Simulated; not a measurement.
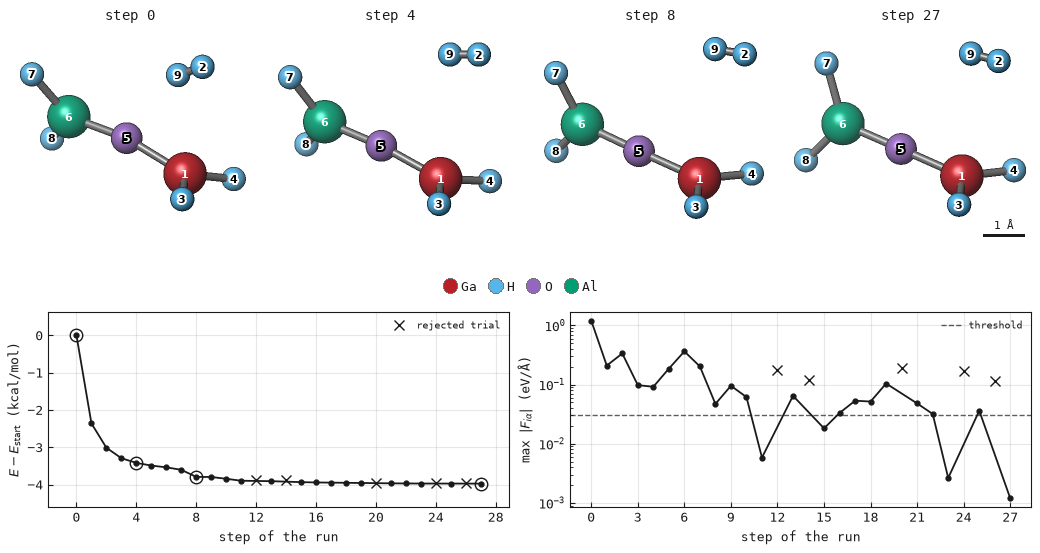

Frames of a relaxation of GaAlH6O, marked on the history of the run. Style: ball-and-stick. Shown at a tilt.

The run was meant to prepare an end point of a later path (reaction) calculation, from a guessed geometry; whether the relaxed structure still is that end point isn't judged here.

Level of theory: RHF/def2-SVP. Set-up: no spin polarisation; force threshold 0.03 eV/Å; at most 50 steps.

**Describe the path.**

After 22 accepted moves (27 points after the start) the energy has fallen by 3.97 kcal/mol. Largest force component: 1.2 eV/Å at the start, 0.0012 eV/Å at the end. The line search rejected the trial steps at points 12, 14, 20, 24, 26 of the run, counted from 0. The forces were under the threshold at step 11 (counted from 0), but the run went on from there. The largest moves after the best rigid fit, 0.90 Å, are those of H8 and H9. By element the largest moves are H 0.90 Å, O 0.41 Å, Al 0.29 Å, Ga 0.21 Å. Some distances before and after: H2–H9 0.714 → 0.747 Å, Ga1–O5 1.783 → 1.766 Å, Al6–H8 1.585 → 1.578 Å, Al6–H7 1.584 → 1.579 Å. Bond angles that change, for instance: Ga1–O5–Al6 167.7° → 179.6°. From step 0 to 4: H9 moves most (0.67 Å), energy −3.42 kcal/mol. From step 4 to 8: H8 moves most (0.31 Å), energy −0.38 kcal/mol. From step 8 to 27: H atoms move most (0.51 Å), energy −0.18 kcal/mol.

Limits of the set-up: the start holds two separate molecules, 2.2 Å apart at their closest, whose relative position is a soft coordinate and is computed without a dispersion correction; Hartree-Fock leaves out electron correlation.

Cost: the run behind this (9 atoms in its input) took 64 s (wall time) on one thread of Arm Neoverse V1, with a peak memory of 0.18 GiB. Launch command: `dft run input.yaml --threads 1 --pin off --max-ram 2048MiB --backend cpu --events-out ev --progress --plain --runs-dir out`. The host was shared with other jobs. The program was a development build.
